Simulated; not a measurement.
# Bi: candidate structures, part 3 of 4

2 trial structures of Bi are relaxed, then compared.

DFT PBE, scalar-relativistic, plane waves, PAW.

## Step 7: The relaxation (candidate B)

input.yaml

```yaml
crystal:
  lattice:
    - [6.5290672059, 0.0, 0.0]
    - [0.0, 6.5290672059, 0.0]
    - [0.0, 0.0, 6.5290672059]
  atoms:
    - { symbol: Bi, position: [0.5, 0.5, 0.5] }
    - { symbol: Bi, position: [0.0, 0.0, 0.0] }
    - { symbol: Bi, position: [0.25, 0.0, 0.5] }
    - { symbol: Bi, position: [0.5, 0.25, 0.0] }
    - { symbol: Bi, position: [0.5, 0.75, 0.0] }
    - { symbol: Bi, position: [0.75, 0.0, 0.5] }
    - { symbol: Bi, position: [0.0, 0.5, 0.75] }
    - { symbol: Bi, position: [0.0, 0.5, 0.25] }
basis:
  ecutwfc: 420
kpoints:
  mp_grid: { grid: [6, 6, 6] }
hamiltonian:
  xc: pbe
scf:
  occupations: { method: gaussian, width: 0.1 }
output:
  forces: true
  stress: true
  eigenvalues: true
relax:
  adjacent_minimum: "off"
  f_tol: 0.01
  max_steps: 80
  cell: { stress_tol: 0.05 }
```

The log of the run:

```text
Warning: RAYON_NUM_THREADS=1 ignored (pool sized by the plan → 1); use --threads N
Engine: dft, aarch64-unknown-linux-gnu
Pseudopotentials: kind: paw
Pseudopotential: Bi, paw, valence charge 15, recommended cutoff 420 eV (normal), Bi.paw
Functional definition: PBE
  parameter kappa = 0.804
  parameter beta = 0.06672455060314922
  exchange = pbe_x(kappa = kappa, mu = beta*pi^2/3)
  correlation = pbe_c(beta = beta)
Crystal: 8 atoms, lattice volume = 278.326 Å³
Basis set: ecut = 420 eV, 5449 PW (Γ), exchange–correlation on 90×90×90 points (8 copies of the dense FFT grid, shifted against one another)
Bands: 72, of which v1, the nominal top of the filled ones, is band 60 counted from 1 (59 counted from 0)
Symmetry: 48 space group operations
Space group: Pm-3n (ITA 223), of the structure as read, at distance tolerance 6.5e-5 Å
k-points: 20 of 216
Non-local potential: Bi, projectors of the file, l = 0: 2, l = 1: 2, l = 2: 2, l = 3: 2
PAW form: soft (Blöchl's): semilocal exchange-correlation on the pseudo side does not see the compensation charge
PAW one-centre angular grid: Bi, 590 points (default); XC on 64 Gauss nodes
Initial density: superposition of atomic densities (neutral atoms: chi_scale 0, normalization atom), corrected by the library's trained network
Initial wavefunctions: pseudopotential atomic-orbital guess
Functional: x = pbe(κ = 0.804, μ = 0.2195149727645171), c = pbe(β = 0.06672455060314922)
SCF iter   1: F=—  HF=-99170.173726 eV  |F-HF|=—  |Δ(HF+E_count)|=         —  Δρ=1.60e-3  dr2=1.06e-2  ethr=1.77e-3  ⟨swp⟩=8.4  Hψ=6190  notcnv=0
preconditioner: auto → Kerker (q_TF=auto, 2.371 Å⁻¹)  [metal: Δε(μ)=0.031 eV  Ē_g=18.972 eV  σ=0.100 eV  W_gap=0.17  n_scr=80 (ndim 8)  ℏωp=24.4 eV  f_vac=0.000  D(μ)=7.43/eV (n_scr^D=56)]
SCF iter   2: F=—  HF=-99170.172408 eV  |F-HF|=—  |Δ(HF+E_count)|=   1.32e-3  Δρ=9.62e-4  dr2=3.78e-3  ethr=8.86e-6  ⟨swp⟩=2.1  Hψ=2860  notcnv=0
SCF iter   3: F=—  HF=-99170.172661 eV  |F-HF|=—  |Δ(HF+E_count)|=   2.53e-4  Δρ=2.36e-4  dr2=2.19e-4  ethr=3.15e-6  ⟨swp⟩=2.0  Hψ=1697  notcnv=0
SCF iter   4: F=—  HF=-99170.172667 eV  |F-HF|=—  |Δ(HF+E_count)|=   6.30e-6  Δρ=7.62e-5  dr2=1.48e-5  ethr=1.83e-7  ⟨swp⟩=2.9  Hψ=2598  notcnv=0
SCF iter   5: F=—  HF=-99170.172577 eV  |F-HF|=—  |Δ(HF+E_count)|=   8.99e-5  Δρ=1.72e-5  dr2=1.13e-6  ethr=1.23e-8  ⟨swp⟩=2.9  Hψ=2593  notcnv=0
SCF iter   6: F=-99170.172577 eV  HF=-99170.172577 eV  |F-HF|=1.33e-8  |Δ(HF+E_count)|=   7.03e-8  Δρ=5.40e-6  dr2=9.19e-8  ethr=8.33e-11  ⟨swp⟩=8.1  Hψ=6758  notcnv=0
SCF 1 converged in 6 iterations: F = -99170.172577 eV  dr2 = 9.19e-8
relax step   1: F+E_penalty+E_count = -99170.17257740 eV  Δ(F+E_penalty+E_count) = +0.000e0 eV  max|allowed force component| = 2.226e-17 eV/Å  Δτ_max = 0.0000 Å  P = -2.857 GPa  Ω = 278.326 Å³  (6 SCF iters, dr2 threshold 1.00e-7 eV, accepted)
Crystal: 8 atoms, lattice volume = 255.716 Å³
Basis set: ecut = 420 eV, 4945 PW (Γ), exchange–correlation on 90×90×90 points (8 copies of the dense FFT grid, shifted against one another)
Initial density: handed on by an earlier stage of this run
Initial wavefunctions: those handed on with the density
iter 1 solved again at ethr=1.50e-6 eV; its pass at ethr=3.10e-3 eV (dr2=1.80e-3 eV) is discarded
SCF iter   1: F=—  HF=-99170.342546 eV  |F-HF|=—  |Δ(HF+E_count)|=         —  Δρ=6.05e-4  dr2=7.59e-4  ethr=1.50e-6  ⟨swp⟩=3.0  Hψ=8313  notcnv=0
preconditioner: auto → Kerker (q_TF=auto, 2.405 Å⁻¹)  [metal: Δε(μ)=0.030 eV  Ē_g=19.227 eV  σ=0.100 eV  W_gap=0.17  n_scr=56 (ndim 8)  ℏωp=25.4 eV  f_vac=0.000  D(μ)=8.10/eV (n_scr^D=56)]
SCF iter   2: F=—  HF=-99170.342290 eV  |F-HF|=—  |Δ(HF+E_count)|=   2.56e-4  Δρ=3.92e-4  dr2=3.29e-4  ethr=6.33e-7  ⟨swp⟩=1.0  Hψ=1440  notcnv=0
SCF iter   3: F=—  HF=-99170.342233 eV  |F-HF|=—  |Δ(HF+E_count)|=   5.74e-5  Δρ=7.60e-5  dr2=2.04e-5  ethr=2.75e-7  ⟨swp⟩=2.0  Hψ=1557  notcnv=0
SCF iter   4: F=—  HF=-99170.342231 eV  |F-HF|=—  |Δ(HF+E_count)|=   1.56e-6  Δρ=2.55e-5  dr2=2.67e-6  ethr=1.70e-8  ⟨swp⟩=2.0  Hψ=2543  notcnv=0
SCF iter   5: F=-99170.342231 eV  HF=-99170.342231 eV  |F-HF|=3.71e-9  |Δ(HF+E_count)|=   8.21e-8  Δρ=5.03e-6  dr2=5.40e-8  ethr=6.67e-10  ⟨swp⟩=7.0  Hψ=6366  notcnv=0
SCF 2 converged in 5 iterations: F = -99170.342231 eV  dr2 = 5.40e-8
relax step   2: F+E_penalty+E_count = -99170.34223133 eV  Δ(F+E_penalty+E_count) = -1.697e-1 eV  max|allowed force component| = 4.510e-17 eV/Å  Δτ_max = 0.0000 Å  P = +0.810 GPa  Ω = 255.716 Å³  energy of the carried Pulay correction = +4.419e-3 eV  (5 SCF iters, dr2 threshold 8.00e-7 eV, accepted)
Crystal: 8 atoms, lattice volume = 260.389 Å³
Basis set: ecut = 420 eV, 5041 PW (Γ), exchange–correlation on 90×90×90 points (8 copies of the dense FFT grid, shifted against one another)
iter 1 solved again at ethr=1.15e-7 eV; its pass at ethr=3.10e-3 eV (dr2=1.38e-4 eV) is discarded
SCF iter   1: F=—  HF=-99170.351440 eV  |F-HF|=—  |Δ(HF+E_count)|=         —  Δρ=1.42e-4  dr2=4.45e-5  ethr=1.15e-7  ⟨swp⟩=3.0  Hψ=8001  notcnv=0
preconditioner: auto → Kerker (q_TF=auto, 2.398 Å⁻¹)  [metal: Δε(μ)=0.014 eV  Ē_g=19.172 eV  σ=0.100 eV  W_gap=0.08  n_scr=56 (ndim 8)  ℏωp=25.2 eV  f_vac=0.000  D(μ)=7.95/eV (n_scr^D=56)]
SCF iter   2: F=—  HF=-99170.351430 eV  |F-HF|=—  |Δ(HF+E_count)|=   9.40e-6  Δρ=9.05e-5  dr2=1.88e-5  ethr=3.71e-8  ⟨swp⟩=1.0  Hψ=1440  notcnv=0
SCF iter   3: F=—  HF=-99170.351428 eV  |F-HF|=—  |Δ(HF+E_count)|=   2.60e-6  Δρ=1.65e-5  dr2=9.23e-7  ethr=1.56e-8  ⟨swp⟩=2.0  Hψ=1558  notcnv=0
SCF iter   4: F=-99170.351428 eV  HF=-99170.351428 eV  |F-HF|=1.03e-8  |Δ(HF+E_count)|=   4.64e-8  Δρ=4.52e-6  dr2=8.14e-8  ethr=6.67e-10  ⟨swp⟩=6.0  Hψ=5106  notcnv=0
SCF 3 converged in 4 iterations: F = -99170.351428 eV  dr2 = 8.14e-8
relax step   3: F+E_penalty+E_count = -99170.35142761 eV  Δ(F+E_penalty+E_count) = -9.196e-3 eV  max|allowed force component| = 2.833e-17 eV/Å  Δτ_max = 0.0000 Å  P = -0.100 GPa  Ω = 260.389 Å³  energy of the carried Pulay correction = +3.475e-3 eV  (4 SCF iters, dr2 threshold 8.00e-7 eV, accepted)
Crystal: 8 atoms, lattice volume = 259.868 Å³
iter 1 solved again at ethr=6.38e-9 eV; its pass at ethr=3.10e-3 eV (dr2=7.65e-6 eV) is discarded
SCF iter   1: F=—  HF=-99170.351699 eV  |F-HF|=—  |Δ(HF+E_count)|=         —  Δρ=1.32e-5  dr2=3.27e-7  ethr=6.38e-9  ⟨swp⟩=3.5  Hψ=7538  notcnv=0
preconditioner: auto → Kerker (q_TF=auto, 2.399 Å⁻¹)  [metal: Δε(μ)=0.015 eV  Ē_g=19.179 eV  σ=0.100 eV  W_gap=0.08  n_scr=56 (ndim 8)  ℏωp=25.2 eV  f_vac=0.000  D(μ)=7.97/eV (n_scr^D=56)]
SCF iter   2: F=—  HF=-99170.351699 eV  |F-HF|=—  |Δ(HF+E_count)|=   1.57e-7  Δρ=8.30e-6  dr2=1.23e-7  ethr=2.73e-10  ⟨swp⟩=1.1  Hψ=1443  notcnv=0
SCF iter   3: F=-99170.351699 eV  HF=-99170.351699 eV  |F-HF|=7.57e-10  |Δ(HF+E_count)|=   4.04e-8  Δρ=1.26e-6  dr2=3.71e-9  ethr=2.08e-11  ⟨swp⟩=5.3  Hψ=6143  notcnv=0
SCF 4 converged in 3 iterations: F = -99170.351699 eV  dr2 = 3.71e-9
relax step   4: F+E_penalty+E_count = -99170.35169913 eV  Δ(F+E_penalty+E_count) = -2.715e-4 eV  max|allowed force component| = 4.236e-17 eV/Å  Δτ_max = 0.0000 Å  P = -0.003 GPa  Ω = 259.868 Å³  energy of the carried Pulay correction = +3.579e-3 eV  (3 SCF iters, dr2 threshold 2.49e-8 eV, accepted)
Initial wavefunctions: pseudopotential atomic-orbital guess (no wavefunctions were taken with the density)
iter 1 solved again at ethr=2.94e-8 eV; its pass at ethr=3.10e-3 eV (dr2=3.53e-5 eV) is discarded
SCF iter   1: F=—  HF=-99170.347974 eV  |F-HF|=—  |Δ(HF+E_count)|=         —  Δρ=9.70e-5  dr2=4.61e-6  ethr=2.94e-8  ⟨swp⟩=4.0  Hψ=10554  notcnv=0
SCF iter   2: F=—  HF=-99170.347886 eV  |F-HF|=—  |Δ(HF+E_count)|=   8.74e-5  Δρ=5.03e-5  dr2=1.12e-6  ethr=3.84e-9  ⟨swp⟩=2.0  Hψ=2640  notcnv=0
SCF iter   3: F=—  HF=-99170.347887 eV  |F-HF|=—  |Δ(HF+E_count)|=   9.03e-7  Δρ=5.59e-6  dr2=1.86e-8  ethr=9.36e-10  ⟨swp⟩=3.0  Hψ=2791  notcnv=0
SCF iter   4: F=—  HF=-99170.347887 eV  |F-HF|=—  |Δ(HF+E_count)|=   1.34e-8  Δρ=3.12e-7  dr2=1.38e-10  ethr=1.55e-11  ⟨swp⟩=2.0  Hψ=1843  notcnv=0
SCF iter   5: F=-99170.347887 eV  HF=-99170.347887 eV  |F-HF|=1.46e-11  |Δ(HF+E_count)|=  2.91e-11  Δρ=4.97e-8  dr2=4.99e-12  ethr=1.00e-12  ⟨swp⟩=7.0  Hψ=5926  notcnv=0
SCF 5 converged in 5 iterations: F = -99170.347887 eV  dr2 = 4.99e-12
relax step   5: F+E_penalty+E_count = -99170.34788734 eV  Δ(F+E_penalty+E_count) = +3.812e-3 eV  max|allowed force component| = 4.192e-17 eV/Å  Δτ_max = 0.0000 Å  P = -0.001 GPa  Ω = 259.868 Å³  stress off target by 1.26e-3 GPa  SCF on the basis re-selected at this cell (its energy is not comparable with the rows above)  (5 SCF iters)
basis re-selected at this cell: Δ(F+E_penalty+E_count) = +3.812e-3 eV, ΔP = +0.002 GPa vs the last step (what re-selecting the basis moved, of the pressure what is left beyond the Pulay correction that the steps carried, after the strain that the cell walked since its last selection, with what the two solves' SCF thresholds leave and, on support functions, any second-order correction that the steps lacked; it is no measure of the basis error at this ecutwfc). This SCF's stress stands 1.26e-3 GPa from its target on what of the cell is left free (relax.cell.stress_tol is 5.00e-2 GPa) and its largest allowed force component is 4.19e-17 eV/Å (relax.f_tol is 1.00e-2 eV/Å): within both
SCF converged after 5 iterations
Free energy (F): -99170.347887 eV
Harris-Foulkes:  -99170.347887 eV  (|F-HF|=1.46e-11)
Internal energy: -99170.308046 eV  (E = F + TS)
E sigma→0 (E₀):  -99170.327966 eV
Entropy (-TS):   -0.039842 eV (-4.980 meV/atom)
Fermi energy:    11.136455 eV
--- Per-component energies (eV) ---
  E_band       = -735.067845
  E_kinetic    = 2412.741527
  E_local      = -11501.934093  (includes V_loc(G=0)·N_el)
  E_nonlocal   = 4479.827730
  E_hartree    = 3657.117748
  E_xc         = -1209.865763
  E_vxc        = -1153.025580  (∫ρ·V_xc dr)
  E_paw        = -85303.516704  (= ΣΔE_a)
  E_vpaw       = -2286.909290  (= ΣTr[D̂ρ^β])
  E_aug_tail   = -0.003441  (compensation charges beyond the density's cutoff)
  E_ewald      = -11704.675049
  E_smearing   = -0.039842  (= −TS)
  E_closure    = 0.000000  (closes the sum)
  Σ components = -99170.347887   (vs F -99170.347887, Δ=0.00e0)
--- Forces (eV/Å), atoms counted from 1 ---
  atom   1  Bi     0.00000000     0.00000000     0.00000000
  atom   2  Bi     0.00000000    -0.00000000     0.00000000
  atom   3  Bi     0.00000000     0.00000000    -0.00000000
  atom   4  Bi    -0.00000000    -0.00000000    -0.00000000
  atom   5  Bi     0.00000000     0.00000000     0.00000000
  atom   6  Bi    -0.00000000    -0.00000000    -0.00000000
  atom   7  Bi     0.00000000     0.00000000    -0.00000000
  atom   8  Bi    -0.00000000    -0.00000000     0.00000000
  max |Σ_I F_I| component: 3.01e-17 eV/Å
--- Stress (GPa, compression-positive) ---
       -0.001262       0.000000       0.000000
        0.000000      -0.001262      -0.000000
        0.000000      -0.000000      -0.001262
  P = ⅓ Tr σ = -0.0013 GPa (-0.013 kbar)
--- Band table (eV; the first three rows and the last of 20) ---
  k-point 0: bands = ["-12.0646", "-12.0597", "-12.0597", "-11.9807", "-11.9807", "-11.9532", "-11.9532", "-11.9532", "-11.9469", "-11.9469", "-11.9469", "-11.9451", "-11.9451", "-11.9451", "-11.9450", "-11.9450", "-11.9121", "-11.9121", "-11.9121", "-11.8977", "-11.8757", "-11.8705", "-11.8705", "-11.8705", "-11.8605", "-11.8605", "-11.8605", "-11.8412", "-11.8412", "-11.8399", "-11.8399", "-11.8002", "-11.8002", "-11.8002", "-11.8001", "-11.8001", "-11.8001", "-11.7133", "-11.7133", "-11.7133", "-2.2178", "-0.0808", "-0.0808", "0.2496", "1.4389", "1.4389", "1.4389", "1.5431", "6.7823", "6.7823", "6.7823", "7.0897", "7.0897", "8.6592", "8.6592", "8.6592", "8.8063", "9.8865", "9.8865", "9.8865", "11.9733", "11.9733", "11.9733", "12.4190", "12.4190", "12.4190", "13.9862", "13.9862", "13.9862", "16.4525", "16.6934", "16.6934"]
  k-point 1: bands = ["-12.0627", "-12.0596", "-12.0388", "-11.9807", "-11.9788", "-11.9696", "-11.9577", "-11.9577", "-11.9533", "-11.9490", "-11.9490", "-11.9482", "-11.9472", "-11.9409", "-11.9409", "-11.9195", "-11.9151", "-11.9056", "-11.9056", "-11.8941", "-11.8734", "-11.8706", "-11.8706", "-11.8706", "-11.8611", "-11.8560", "-11.8560", "-11.8428", "-11.8424", "-11.8421", "-11.8364", "-11.8078", "-11.8078", "-11.8022", "-11.8022", "-11.7999", "-11.7998", "-11.7366", "-11.7124", "-11.7124", "-2.1234", "-0.2842", "-0.0109", "0.2222", "1.4023", "1.4529", "1.4543", "1.4543", "6.7504", "6.7504", "6.8509", "6.9572", "7.5870", "8.3417", "8.3417", "8.7994", "9.1830", "9.9802", "10.4180", "10.4180", "11.3565", "11.3565", "11.7391", "12.6618", "12.8826", "13.2234", "13.2234", "14.0435", "14.0435", "15.5157", "16.5868", "16.5868"]
  k-point 2: bands = ["-12.0615", "-12.0598", "-11.9929", "-11.9853", "-11.9727", "-11.9668", "-11.9657", "-11.9657", "-11.9539", "-11.9532", "-11.9507", "-11.9506", "-11.9506", "-11.9344", "-11.9344", "-11.9171", "-11.9085", "-11.8892", "-11.8892", "-11.8857", "-11.8719", "-11.8695", "-11.8695", "-11.8611", "-11.8590", "-11.8475", "-11.8475", "-11.8475", "-11.8460", "-11.8451", "-11.8352", "-11.8281", "-11.8281", "-11.8070", "-11.8070", "-11.8000", "-11.7993", "-11.7992", "-11.7106", "-11.7106", "-1.8444", "-0.8307", "0.1774", "0.3252", "1.2083", "1.2357", "1.4858", "1.4858", "6.6493", "6.6493", "6.9058", "7.3280", "7.9354", "8.0822", "8.0822", "9.6918", "10.2550", "10.3214", "10.4082", "10.4082", "10.9995", "11.2255", "11.7968", "11.7968", "12.7354", "13.5086", "13.9238", "13.9238", "14.2443", "14.2443", "16.3092", "16.3092"]
  k-point 19: bands = ["-11.9813", "-11.9813", "-11.9813", "-11.9813", "-11.9708", "-11.9708", "-11.9708", "-11.9708", "-11.9708", "-11.9708", "-11.8949", "-11.8949", "-11.8949", "-11.8949", "-11.8949", "-11.8949", "-11.8710", "-11.8710", "-11.8710", "-11.8710", "-11.8710", "-11.8710", "-11.8592", "-11.8592", "-11.8570", "-11.8570", "-11.8570", "-11.8570", "-11.8570", "-11.8570", "-11.8382", "-11.8382", "-11.8382", "-11.8382", "-11.8382", "-11.8382", "-11.8363", "-11.8363", "-11.8363", "-11.8363", "0.0956", "0.0956", "0.0956", "0.0956", "0.0956", "0.0956", "0.1039", "0.1039", "8.8160", "8.8160", "8.8160", "8.8160", "8.8160", "8.8160", "9.1753", "9.1753", "11.4174", "11.4174", "11.4174", "11.4174", "11.4174", "11.4174", "11.4542", "11.4542", "11.4542", "11.4542", "11.9513", "11.9513", "11.9513", "11.9513", "11.9513", "11.9513"]
--- Relaxed structure (4 steps of the walk, 4 accepted, 1 SCFs on fresh bases) ---
  F+E_penalty+E_count = -99170.34788734 eV   max|allowed force component| = 4.192e-17 eV/Å   (the final SCF, on the basis selected at the relaxed cell)
  cell:  # Å, volume = 259.8681 Å³
    - [6.3814246175930975, -1.6691392851356043e-33, 2.5679065925163143e-34]
    - [-2.69630192214213e-33, 6.3814246175930975, 1.2839532962581572e-34]
    - [0.0, 1.2839532962581572e-34, 6.3814246175930975]
  atoms:
    - { symbol: Bi, position: [0.5, 0.5, 0.5] }
    - { symbol: Bi, position: [-3.6267291262627e-35, 6.068553899385826e-36, 1.4825707627613473e-35] }
    - { symbol: Bi, position: [0.25, 1.3135730592341485e-35, 0.5] }
    - { symbol: Bi, position: [0.5, 0.25, 1.728385604255457e-35] }
    - { symbol: Bi, position: [0.5, 0.75, 4.993113967849103e-36] }
    - { symbol: Bi, position: [0.75, -2.1024850661543047e-34, 0.5] }
    - { symbol: Bi, position: [2.641549331837092e-35, 0.5, 0.75] }
    - { symbol: Bi, position: [3.1024521596385463e-35, 0.5, 0.25] }
```

Wall time 2 min (1 thread of an Arm CPU, shared host); peak memory 0.62 GiB.

The steps of the relaxation:

```
step  energy from step 1 (eV/cell)  largest force component (eV/Å)  pressure (GPa)  volume (Å³)
   1                        0.0000                          0.0000           -2.86       278.33
   2                       -0.1697                          0.0000            0.81       255.72
   3                       -0.1789                          0.0000           -0.10       260.39
   4                       -0.1791                          0.0000            0.00       259.87
   5                       -0.1753                          0.0000            0.00       259.87
```

Step 1 is the start. Step 5 repeats the geometry before it on a plane-wave basis chosen anew for that cell, so its energy need not be comparable with the rows above.

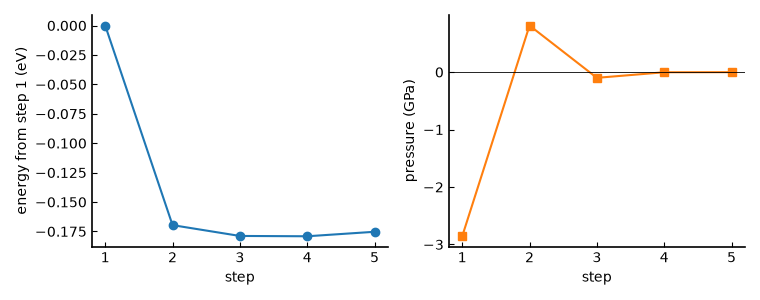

Energy and pressure along the relaxation.

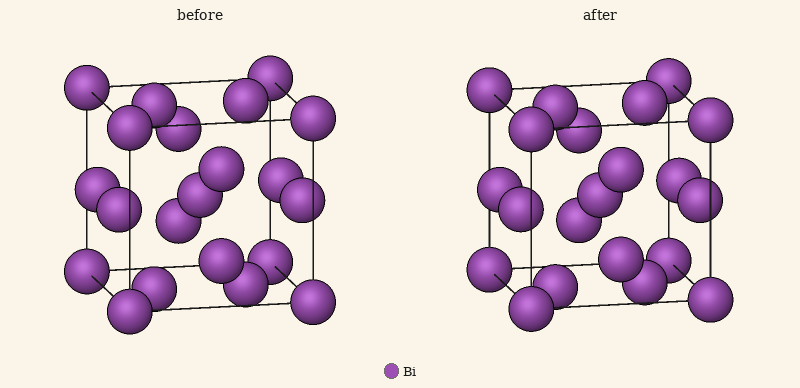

Before and after, at one scale.

|  | before | after | change |
| --- | --- | --- | --- |
| a (Å) | 6.529 | 6.381 | -2.3 % |
| b (Å) | 6.529 | 6.381 | -2.3 % |
| c (Å) | 6.529 | 6.381 | -2.3 % |
| volume (Å³/atom) | 34.79 | 32.48 | -6.6 % |
| shortest distance (Å) | 3.265 | 3.191 | -2.3 % |
| space group (0.01 Å) | Pm-3n | Pm-3n | same |

The run keeps the 48 symmetry operations of the start, so it could not have lowered the symmetry.

(Continued in part 4 of 4.)
